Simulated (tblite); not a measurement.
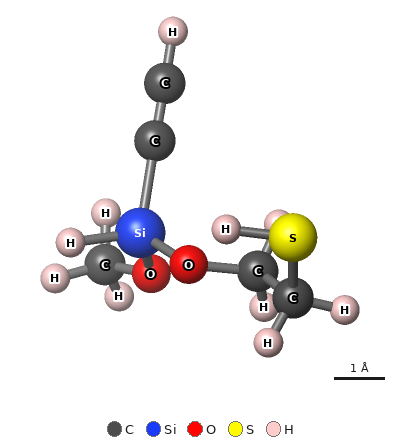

Fig. 1: The input geometry (ball-and-stick view, seen at an oblique angle).

**Geometry relaxation of C5H10O2SSi**

- system: C5H10O2SSi
- method: GFN2-xTB geometry optimisation, gas phase (tblite 0.8.0)

It belongs to a series of runs on one base structure; here: H on Si replaced by ethynyl.

**Output**
```
step      E/eV     max force
  0    -786.74333    2.592
  1    -786.67442    5.962
  2    -786.83468    0.733
  3    -786.85547    0.386
  4    -786.87956    0.606
  5    -786.89057    0.378
  6    -786.89956    0.339
  7    -786.90784    0.322
  8    -786.91663    0.327
  9    -786.92418    0.205
 10    -786.93106    0.245
 11    -786.93843    0.258
 12    -786.94658    0.341
 13    -786.95431    0.280
 14    -786.95967    0.154
 15    -786.96258    0.134
 16    -786.96499    0.164
 17    -786.96773    0.184
 18    -786.97013    0.116
 19    -786.97187    0.102
 20    -786.97312    0.089
 21    -786.97422    0.102
 22    -786.97534    0.087
 23    -786.97633    0.075
 24    -786.97704    0.056
 25    -786.97757    0.061
 26    -786.97805    0.055
 27    -786.97849    0.046
 28    -786.97884    0.048
 29    -786.97911    0.039
 30    -786.97935    0.047
 31    -786.97962    0.042
 32    -786.97989    0.041
 33    -786.98015    0.036
 34    -786.98040    0.035
 35    -786.98071    0.044
 36    -786.98112    0.050
 37    -786.98158    0.062
 38    -786.98196    0.048
 39    -786.98222    0.034
 40    -786.98244    0.031
 41    -786.98267    0.043
 42    -786.98285    0.039
 43    -786.98296    0.021
 44    -786.98303    0.019
 45    -786.98310    0.020
 46    -786.98319    0.026
 47    -786.98330    0.025
 48    -786.98341    0.022
 49    -786.98348    0.020
 50    -786.98354    0.023
 51    -786.98361    0.026
 52    -786.98372    0.028
 53    -786.98386    0.029
 54    -786.98398    0.022
 55    -786.98407    0.021
 56    -786.98415    0.017
 57    -786.98423    0.022
 58    -786.98429    0.019
 59    -786.98434    0.011
 60    -786.98436    0.012
 61    -786.98439    0.011
 62    -786.98442    0.012
 63    -786.98445    0.014
 64    -786.98448    0.011
 65    -786.98450    0.012
 66    -786.98453    0.013
 67    -786.98457    0.016
 68    -786.98461    0.022
 69    -786.98465    0.018
 70    -786.98470    0.017
 71    -786.98477    0.024
 72    -786.98486    0.026
 73    -786.98494    0.022
 74    -786.98498    0.017
 75    -786.98501    0.015
 76    -786.98504    0.013
 77    -786.98507    0.018
 78    -786.98510    0.017
 79    -786.98512    0.009
```

**Trajectory as extended XYZ (Å, eV, eV/Å), 6 of the 80 frames kept, from step=0 to step=79**
```
19
Properties=species:S:1:pos:R:3:forces:R:3 step=0 energy=-786.74333
C    -1.8185    2.1398   -1.6171   -0.8450   1.3060  -1.7530
C    -1.4088    1.4716   -0.7274    0.9690  -1.5360   1.8490
Si   -0.7259    0.4051    0.6830   -0.1180   0.0430   0.1210
O    -1.4293   -1.0988    0.6928   -0.4330   0.8020   0.1760
C    -2.8014   -1.2124    1.0531    0.2560  -0.3470  -0.5690
O     0.9154    0.2417    0.5944   -0.8500  -0.3700  -0.6550
C     1.4698   -0.5666   -0.4446    0.4590   0.0260   0.8110
C     3.0014   -0.5064   -0.3745   -0.4000  -0.3340   0.0010
S     3.6198    1.1428   -0.8098   -0.1300   0.2990   0.1790
H    -2.2019    2.7428   -2.4102    0.1960  -0.2850   0.3840
H    -1.0602    1.0638    1.9654    0.4190  -0.1100  -0.3570
H    -3.4388   -0.6906    0.3233    0.2190   0.0110   0.2710
H    -3.0800   -2.2687    1.0371    0.2030  -0.0060  -0.0470
H    -2.9839   -0.8340    2.0547    0.0440   0.2070   0.0240
H     1.1570   -1.6033   -0.2854   -0.0310  -0.0300  -0.0170
H     1.1130   -0.2443   -1.4166   -0.0260   0.1960  -0.1970
H     3.3453   -0.7396    0.6356   -0.0660   0.0130  -0.0490
H     3.4299   -1.2387   -1.0752   -0.0750   0.3910   0.1370
H     2.8876    1.8052    0.1140    0.2110  -0.2770  -0.3100
19
Properties=species:S:1:pos:R:3:forces:R:3 step=16 energy=-786.96499
C    -1.8283    2.1264   -1.6134    0.0410  -0.0360   0.0900
C    -1.4217    1.4607   -0.6986    0.0140   0.1370  -0.0590
Si   -0.7330    0.4616    0.7047    0.0220  -0.1240   0.1050
O    -1.4890   -0.9781    0.7243   -0.0230  -0.0440   0.0510
C    -2.8265   -1.2314    1.0312   -0.0220   0.0210   0.0370
O     0.8486    0.1606    0.5443    0.0060   0.0060  -0.0620
C     1.4605   -0.6067   -0.4513   -0.0230   0.0020  -0.0580
C     2.9705   -0.5055   -0.3373   -0.0310  -0.0250   0.0120
S     3.5817    1.1552   -0.7836   -0.0090   0.0250   0.0210
H    -2.1826    2.7164   -2.4056   -0.0610   0.0380  -0.1040
H    -0.7306    1.1708    1.9741   -0.0150   0.0280  -0.0140
H    -3.4957   -0.7326    0.3260    0.0300   0.0120  -0.0220
H    -2.9955   -2.3082    0.9874    0.0530   0.0140  -0.0130
H    -3.0523   -0.8702    2.0367   -0.0660  -0.0220   0.0230
H     1.1533   -1.6550   -0.3458    0.0300   0.0040   0.0170
H     1.1445   -0.2588   -1.4412   -0.0150   0.0250  -0.0210
H     3.2968   -0.7320    0.6775    0.0140   0.0080  -0.0160
H     3.4348   -1.1907   -1.0450    0.0700   0.0240   0.0370
H     2.8545    1.8267    0.1080   -0.0160  -0.0930  -0.0250
19
Properties=species:S:1:pos:R:3:forces:R:3 step=32 energy=-786.97989
C    -1.8276    2.1331   -1.6040    0.0000  -0.0140   0.0170
C    -1.4083    1.4921   -0.6771   -0.0170   0.0080  -0.0150
Si   -0.7205    0.4757    0.7215    0.0030  -0.0130  -0.0080
O    -1.4933   -0.9500    0.8022    0.0180  -0.0160   0.0020
C    -2.8380   -1.2287    1.0430    0.0050  -0.0040  -0.0030
O     0.8480    0.1478    0.5026    0.0190   0.0170   0.0300
C     1.4688   -0.6196   -0.4875   -0.0190   0.0080   0.0080
C     2.9764   -0.5103   -0.3404   -0.0030  -0.0130   0.0140
S     3.5694    1.1615   -0.7601    0.0060   0.0400   0.0030
H    -2.1964    2.6984   -2.4113   -0.0060   0.0070  -0.0050
H    -0.6798    1.2149    1.9740    0.0170   0.0000  -0.0180
H    -3.4796   -0.7345    0.3098    0.0090   0.0240   0.0000
H    -2.9722   -2.3083    0.9692   -0.0120  -0.0170   0.0030
H    -3.1273   -0.8976    2.0432   -0.0050   0.0150  -0.0040
H     1.1683   -1.6690   -0.3816   -0.0100  -0.0100  -0.0060
H     1.1651   -0.2684   -1.4803   -0.0090   0.0010  -0.0130
H     3.2763   -0.7242    0.6844    0.0060  -0.0270   0.0210
H     3.4792   -1.1909   -1.0247    0.0140   0.0080  -0.0100
H     2.7818    1.7870    0.1098   -0.0130  -0.0120  -0.0170
19
Properties=species:S:1:pos:R:3:forces:R:3 step=47 energy=-786.98330
C    -1.8425    2.1208   -1.5947   -0.0070  -0.0050  -0.0070
C    -1.4201    1.4654   -0.6796    0.0050   0.0050   0.0070
Si   -0.7101    0.4665    0.7219    0.0090   0.0120  -0.0200
O    -1.4742   -0.9616    0.8358    0.0120  -0.0020  -0.0110
C    -2.8299   -1.2167    1.0412   -0.0030   0.0070  -0.0020
O     0.8589    0.1481    0.4980    0.0070  -0.0040  -0.0090
C     1.4760   -0.6206   -0.4939    0.0200  -0.0060   0.0030
C     2.9835   -0.5179   -0.3355    0.0070   0.0140  -0.0020
S     3.5676    1.1704   -0.7134   -0.0100  -0.0210   0.0090
H    -2.2145    2.6949   -2.3951   -0.0040  -0.0120   0.0100
H    -0.6510    1.2338    1.9556   -0.0050  -0.0020   0.0120
H    -3.4399   -0.7041    0.2944   -0.0170   0.0060  -0.0090
H    -2.9866   -2.2930    0.9614    0.0040  -0.0030   0.0000
H    -3.1371   -0.8796    2.0335   -0.0090   0.0060   0.0160
H     1.1678   -1.6685   -0.3942   -0.0010   0.0010  -0.0050
H     1.1789   -0.2627   -1.4872   -0.0030  -0.0010   0.0130
H     3.2753   -0.7555    0.6877    0.0030  -0.0060  -0.0150
H     3.4945   -1.1797   -1.0327   -0.0040   0.0130   0.0090
H     2.6937    1.7693    0.0894   -0.0030   0.0000   0.0020
19
Properties=species:S:1:pos:R:3:forces:R:3 step=63 energy=-786.98445
C    -1.8607    2.1078   -1.5930   -0.0040  -0.0020  -0.0040
C    -1.4093    1.4718   -0.6779   -0.0020  -0.0050   0.0060
Si   -0.6995    0.4683    0.7200   -0.0040  -0.0010   0.0020
O    -1.4747   -0.9555    0.8202   -0.0080   0.0030   0.0030
C    -2.8313   -1.2004    1.0353   -0.0040   0.0000   0.0000
O     0.8683    0.1397    0.5022   -0.0010   0.0020  -0.0020
C     1.4863   -0.6256   -0.4918    0.0070   0.0010  -0.0040
C     2.9935   -0.5206   -0.3354    0.0090   0.0040   0.0000
S     3.5663    1.1773   -0.6838   -0.0100  -0.0080   0.0050
H    -2.2537    2.6687   -2.3924    0.0010  -0.0020   0.0040
H    -0.6449    1.2245    1.9617    0.0030  -0.0040  -0.0090
H    -3.4444   -0.6881    0.2900    0.0060   0.0050  -0.0010
H    -2.9943   -2.2763    0.9609    0.0010   0.0020   0.0020
H    -3.1315   -0.8575    2.0284    0.0040   0.0020  -0.0030
H     1.1780   -1.6738   -0.3966    0.0040   0.0000   0.0000
H     1.1882   -0.2635   -1.4828   -0.0050  -0.0020  -0.0060
H     3.2912   -0.7792    0.6806   -0.0010   0.0070   0.0040
H     3.5051   -1.1663   -1.0466   -0.0030   0.0010  -0.0050
H     2.6575    1.7582    0.0935    0.0070  -0.0020   0.0070
19
Properties=species:S:1:pos:R:3:forces:R:3 step=79 energy=-786.98512
C    -1.8843    2.0891   -1.5897    0.0010   0.0010  -0.0030
C    -1.4180    1.4617   -0.6763    0.0060  -0.0010   0.0000
Si   -0.6929    0.4613    0.7156   -0.0010  -0.0030   0.0000
O    -1.4755   -0.9583    0.8219   -0.0020  -0.0010   0.0060
C    -2.8366   -1.1818    1.0328   -0.0020   0.0010  -0.0010
O     0.8728    0.1306    0.4907   -0.0010  -0.0060   0.0040
C     1.4961   -0.6344   -0.5001    0.0000  -0.0010   0.0020
C     3.0024   -0.5170   -0.3407    0.0000   0.0030  -0.0010
S     3.5559    1.1912   -0.6640    0.0080   0.0020  -0.0030
H    -2.2880    2.6446   -2.3875   -0.0030   0.0000   0.0020
H    -0.6266    1.2173    1.9570    0.0000  -0.0010  -0.0090
H    -3.4374   -0.6617    0.2831   -0.0030   0.0020   0.0000
H    -3.0168   -2.2550    0.9618    0.0030   0.0030   0.0040
H    -3.1341   -0.8292    2.0233   -0.0030  -0.0040  -0.0020
H     1.1964   -1.6847   -0.4002   -0.0010  -0.0010  -0.0010
H     1.1951   -0.2791   -1.4928    0.0040   0.0020   0.0020
H     3.3012   -0.7837    0.6730   -0.0010  -0.0030  -0.0010
H     3.5220   -1.1479   -1.0593   -0.0050   0.0000  -0.0020
H     2.6585    1.7463    0.1439   -0.0010   0.0070   0.0040
```

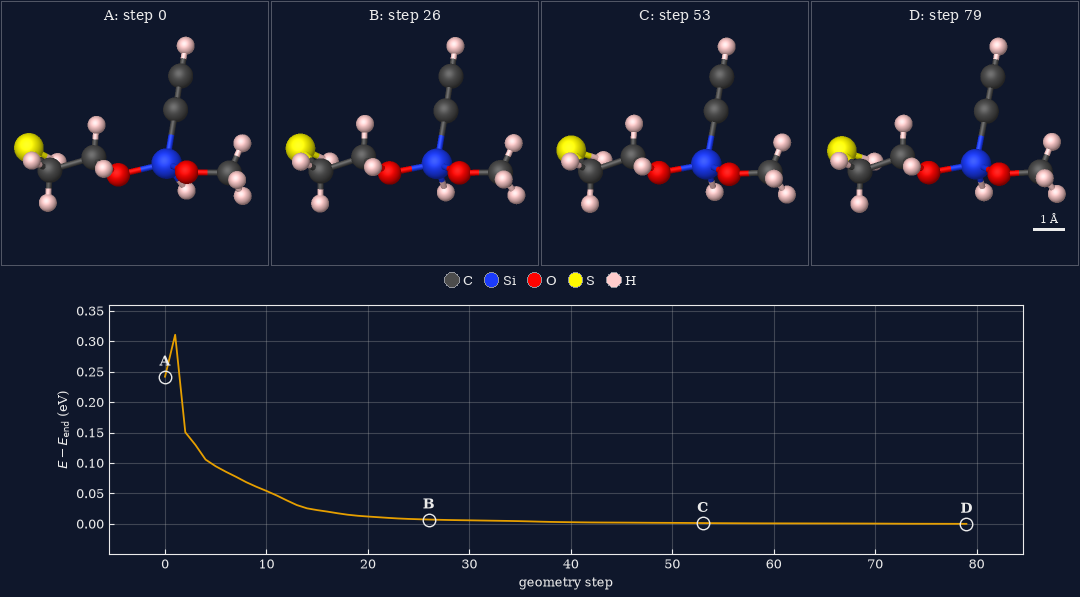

Fig. 2: Frames of the relaxation (ball-and-stick view, seen at a tilt) above the curves, on which the letters mark them (steps are counted from 0).

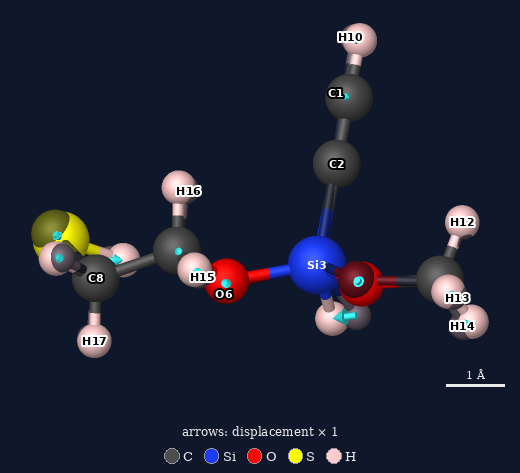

Fig. 3: Start (faint) and end (solid) with the displacements as teal arrows, at true length (ball-and-stick view, seen at a tilt). The two geometries are laid on each other by the best rigid fit. Over 79 geometry steps the energy falls by 0.242 eV. Largest force component: 1.8 eV/Å at the start, 0.009 eV/Å at the end. H11 moves most after the best rigid fit: 0.46 Å. By element the largest moves are H 0.46 Å, O 0.20 Å, S 0.17 Å, C 0.09 Å, Si 0.07 Å. Distances before and after: Si3–O6 1.652 → 1.616 Å, Si3–O4 1.660 → 1.625 Å, C2–Si3 1.896 → 1.861 Å, O6–C7 1.428 → 1.398 Å. Among the angles that change: Si3–O6–C7 118.7° → 130.0°, Si3–O4–C5 118.8° → 128.3°, O6–Si3–H11 108.4° → 100.4°. (Atoms are counted from 1 in the order of the input.)

This output came from the following input.

**Input file**
```
{"job": {"kind": "relax", "xc": "GFN2-xTB", "basis": "xTB"}, "charge": 0, "multiplicity": 1}
C     -1.818500     2.139800    -1.617100
C     -1.408800     1.471600    -0.727400
Si    -0.725900     0.405100     0.683000
O     -1.429300    -1.098800     0.692800
C     -2.801400    -1.212400     1.053100
O      0.915400     0.241700     0.594400
C      1.469800    -0.566600    -0.444600
C      3.001400    -0.506400    -0.374500
S      3.619800     1.142800    -0.809800
H     -2.201900     2.742800    -2.410200
H     -1.060200     1.063800     1.965400
H     -3.438800    -0.690600     0.323300
H     -3.080000    -2.268700     1.037100
H     -2.983900    -0.834000     2.054700
H      1.157000    -1.603300    -0.285400
H      1.113000    -0.244300    -1.416600
H      3.345300    -0.739600     0.635600
H      3.429900    -1.238700    -1.075200
H      2.887600     1.805200     0.114000
```

The first line tells a small driver script what to run in tblite; the rest is the geometry in Å.

Command:
```bash
OMP_NUM_THREADS=1 python <driver script> task.json out
```

**Key numbers**

- outcome: converged
- total energy: −786.9851 eV
- hardware: 1 CPU thread, shared host
- wall time: 1.2 s
- peak memory: 0.18 GiB

Hardware: one thread of Arm Neoverse N1. The machine was shared with other jobs.
